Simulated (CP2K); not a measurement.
**CH3FS (SMILES FCS): AM1**

Aim: the vertical electron affinity of CH3FS at AM1, from 2 runs. 

Program for the calculation: CP2K 2026.2.

1 further run of the same task is left out (set aside as unsound or not needed).

## (1) The molecule

The species is CH3FS (6 atoms), meant as a singlet with charge 0. SMILES: `FCS`. The shape is that of a GFN2-xTB optimisation. This is one conformer, not always the lowest.

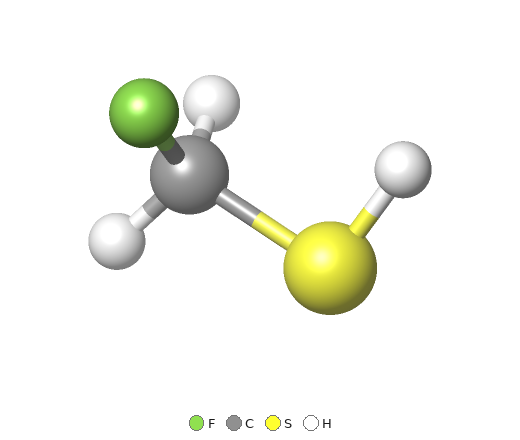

Viewed from a chosen angle; fluorine green, carbon grey, sulfur yellow, hydrogen white.

## (2) Energy and forces at AM1

File calc.inp:

```
&FORCE_EVAL
   METHOD QS
   &DFT
      &QS
         METHOD AM1
         EPS_DEFAULT 1.0E-10
         &SE
            &COULOMB
               CUTOFF [angstrom] 50
               RC_RANGE [angstrom] 0
            &END
            &EXCHANGE
               CUTOFF [angstrom] 50
               RC_RANGE [angstrom] 0
            &END
         &END
      &END
      &POISSON
         PERIODIC NONE
         POISSON_SOLVER ANALYTIC
      &END
      &SCF
         SCF_GUESS ATOMIC
         EPS_SCF 1.0E-06
         MAX_SCF 150
         ADDED_MOS 2
         &DIAGONALIZATION
            ALGORITHM STANDARD
         &END
         &MIXING
            METHOD DIRECT_P_MIXING
            ALPHA 0.4
         &END
      &END
      &PRINT
         &MOMENTS
            PERIODIC F
            REFERENCE COM
            MAX_MOMENT 1
         &END
         &MO ON
            ENERGIES T
            OCCUPATION_NUMBERS T
            NDIGITS 6
            &EACH
               QS_SCF 0
            &END
            ADD_LAST NUMERIC
         &END
         &HIRSHFELD OFF
         &END
      &END
   &END
   &SUBSYS
      &CELL
         ABC 9.5 10.5 10.5
         PERIODIC NONE
      &END
      &COORD
         F      0.660330     0.135400    -1.309560
         C     -0.026920    -0.408200    -0.271110
         S     -0.806520     0.866730     0.767160
         H      0.674290    -1.000380     0.321980
         H     -0.832700    -1.023660    -0.676800
         H      0.331510     1.430100     1.168340
      &END
      &TOPOLOGY
         &CENTER_COORDINATES
         &END
      &END
   &END
   &PRINT
      &FORCES ON
      &END
   &END
&END

&GLOBAL
   PROJECT calc
   RUN_TYPE ENERGY_FORCE
   PRINT_LEVEL MEDIUM
&END
```

Started as:

```sh
$ OMP_NUM_THREADS=1 cp2k.psmp -i calc.inp > calc.out 2>&1
```

What it wrote:

```text
CP2K| version string:                                       CP2K version 2026.2
[...]
 GLOBAL| Method name                                                        CP2K
[...]
 GLOBAL| Run type                                                   ENERGY_FORCE
[...]
                             - Atoms:                                          6
[...]
                             - Spherical basis functions:                     15
[...]
 Number of electrons:                                                         20
[...]
     1 P_Mix/Diag. 0.40E+00    0.0     0.78384879       -27.6482550141 -2.76E+01
[...]
    15 DIIS/Diag.  0.29E-06    0.0     0.00000069       -31.1995624212 -1.15E-10
  *** SCF run converged in    15 steps ***
  Core-core repulsion energy [eV]:                            982.15559427061646
  Core Hamiltonian energy [eV]:                             -1385.75240891006024
  Two-electron integral energy [eV]:                         -890.77290911923285
  Electronic energy [eV]:                                   -1831.13886346967661
  Total energy [eV]:                                         -848.98326919906026
  Atomic reference energy [eV]:                               846.91493548410017
  Heat of formation [kcal/mol]:                               -47.69691234518396
[...]
 SE_DIPOLE| Moment [Debye]         -0.98353975       1.18225968      -0.63626523
 SE_DIPOLE| Derivative [a.u.]       0.00000000       0.00000000       0.00000000
 ENERGY| Total FORCE_EVAL ( QS ) energy [hartree]            -31.199562421172111
 FORCES| Atomic forces [hartree/bohr]
 FORCES|   Atom     x               y               z               |f|
 FORCES|      1  1.41169336E-02  9.16594151E-03 -2.03562568E-02   2.64136232E-02
 FORCES|      2 -7.10357951E-03  1.89714030E-02  7.44168834E-03   2.15813275E-02
 FORCES|      3  5.65952972E-03 -6.68297133E-03  6.95511874E-05   8.75769489E-03
 FORCES|      4  8.74625624E-03 -1.16265982E-02  1.40254233E-02   2.02085943E-02
 FORCES|      5 -1.75651183E-02 -1.16831859E-02 -2.24561326E-03   2.12149238E-02
 FORCES|      6 -3.85402170E-03  1.85541090E-03  1.06520718E-03   4.40802668E-03
 FORCES| Sum    -2.49800181E-16 -6.66133815E-16  2.77555756E-17
 FORCES| Total atomic force                                       7.11972444E-16
[...]
```

Wall time 0.91 s (1 thread of Intel Xeon 6975P-C (Granite Rapids), shared host); peak memory 0.18 GiB.

## (3) The doublet anion

File gas.inp:

```
&GLOBAL
    PROJECT gas
    RUN_TYPE ENERGY_FORCE
    PRINT_LEVEL MEDIUM
&END GLOBAL
&FORCE_EVAL
    METHOD QUICKSTEP
    &DFT
        CHARGE -1
        MULTIPLICITY 2
        UKS T
        # Quickstep
        &QS
            METHOD AM1
            EPS_DEFAULT 1.0E-10
            &SE
                &COULOMB
                    CUTOFF [angstrom] 50
                    RC_RANGE [angstrom] 0
                &END COULOMB
                &EXCHANGE
                    CUTOFF [angstrom] 50
                    RC_RANGE [angstrom] 0
                &END EXCHANGE
            &END SE
        &END QS
        &POISSON
            PERIODIC NONE
            POISSON_SOLVER ANALYTIC
        &END POISSON
        # SCF settings
        &SCF
            SCF_GUESS ATOMIC
            EPS_SCF 1.0E-06
            MAX_SCF 30
            &OT
                MINIMIZER DIIS
                PRECONDITIONER FULL_ALL
            &END OT
            &OUTER_SCF
                EPS_SCF 1.0E-06
                MAX_SCF 5
            &END OUTER_SCF
        &END SCF
        &PRINT
            &MOMENTS
                PERIODIC F
                REFERENCE COM
                MAX_MOMENT 1
            &END MOMENTS
            &MO_CUBES
                NLUMO 1
                NHOMO -1
                WRITE_CUBE F
            &END MO_CUBES
            &HIRSHFELD OFF
            &END HIRSHFELD
        &END PRINT
    &END DFT
    &SUBSYS
        &CELL
            ABC 9.5 10.5 10.5
            PERIODIC NONE
        &END CELL
        &COORD
            F      0.660330     0.135400    -1.309560
            C     -0.026920    -0.408200    -0.271110
            S     -0.806520     0.866730     0.767160
            H      0.674290    -1.000380     0.321980
            H     -0.832700    -1.023660    -0.676800
            H      0.331510     1.430100     1.168340
        &END COORD
        &TOPOLOGY
            &CENTER_COORDINATES
            &END CENTER_COORDINATES
        &END TOPOLOGY
    &END SUBSYS
    # extra output
    &PRINT
        &FORCES ON
        &END FORCES
    &END PRINT
&END FORCE_EVAL
```

Started as:

```sh
$ OMP_NUM_THREADS=1 cp2k.psmp gas.inp > gas.out
```

What it wrote:

```text
CP2K| version string:                                       CP2K version 2026.2
[...]
 GLOBAL| Method name                                                        CP2K
[...]
 GLOBAL| Run type                                                   ENERGY_FORCE
[...]
                             - Atoms:                                          6
[...]
                             - Spherical basis functions:                     15
[...]
 Number of electrons:                                                         11
[...]
     1 OT DIIS     0.15E+00    0.0     0.18619114       -28.6902362095 -2.87E+01
[...]
    15 OT DIIS     0.15E+00    0.0     0.00000044       -31.2029929812 -4.01E-10
  *** SCF run converged in    15 steps ***
  Core-core repulsion energy [eV]:                            982.15559427061646
  Core Hamiltonian energy [eV]:                             -1424.54823100814224
  Two-electron integral energy [eV]:                         -813.36796549347480
  Electronic energy [eV]:                                   -1831.23221375487969
  Total energy [eV]:                                         -849.07661948426312
  Atomic reference energy [eV]:                               846.91493548410017
  Heat of formation [kcal/mol]:                               -49.84962123278375
[...]
 SE_DIPOLE| Moment [Debye]         -1.72307578       0.89740160       0.88007380
 SE_DIPOLE| Derivative [a.u.]       0.00000000       0.00000000       0.00000000
 *** WARNING in qs_scf_post_se.F:140 :: Printing of MO cube files not ***
 *** implemented for Semi-Empirical method.                           ***
 ENERGY| Total FORCE_EVAL ( QS ) energy [hartree]            -31.202992981181783
 FORCES| Atomic forces [hartree/bohr]
 FORCES|   Atom     x               y               z               |f|
 FORCES|      1  1.91083904E-02  9.81141687E-03 -2.70650363E-02   3.45530125E-02
 FORCES|      2 -8.81118774E-03 -1.75221993E-03  3.43567762E-04   8.99029159E-03
 FORCES|      3  4.90587125E-03  9.71342036E-03  1.44201166E-02   1.80653776E-02
 FORCES|      4  7.76520330E-03 -1.04670584E-02  1.15406552E-02   1.74081710E-02
 FORCES|      5 -1.35795346E-02 -1.19646441E-02 -2.85794739E-03   1.83227818E-02
 FORCES|      6 -9.38874259E-03  4.65908523E-03  3.61864414E-03   1.10882888E-02
 FORCES| Sum    -6.10622664E-16 -1.66533454E-16 -5.82867088E-16
 FORCES| Total atomic force                                       8.60422844E-16
[...]
```

Run time: 1.8 s. Hardware: 1 thread of Intel Xeon 6975P-C (Granite Rapids), shared host; peak memory 0.18 GiB.

## (4) Summary of results

At AM1:

```
                                                quantity           value
                             singlet CH3FS: total energy    -31.19956 Eh
                            singlet CH3FS: dipole moment          1.66 D
                              singlet CH3FS: HOMO energy        -9.52 eV
                              singlet CH3FS: LUMO energy         0.22 eV
                            singlet CH3FS: HOMO–LUMO gap         9.73 eV
singlet CH3FS: heat of formation at this unrelaxed shape  -47.7 kcal/mol
                 singlet CH3FS: largest force on an atom      1.358 eV/Å
                             doublet anion: total energy    -31.20299 Eh
doublet anion: heat of formation at this unrelaxed shape  -49.8 kcal/mol
                 doublet anion: largest force on an atom      1.777 eV/Å
       vertical electron affinity (to the doublet anion)        0.093 eV
```

At fixed nuclei the extra electron is bound by 0.09 eV (2.2 kcal/mol). The largest force (singlet CH3FS) is 1.36 eV/Å: the shape isn't a stationary point for this species at this level. A minimal valence basis can't be trusted even for the sign of an electron affinity.
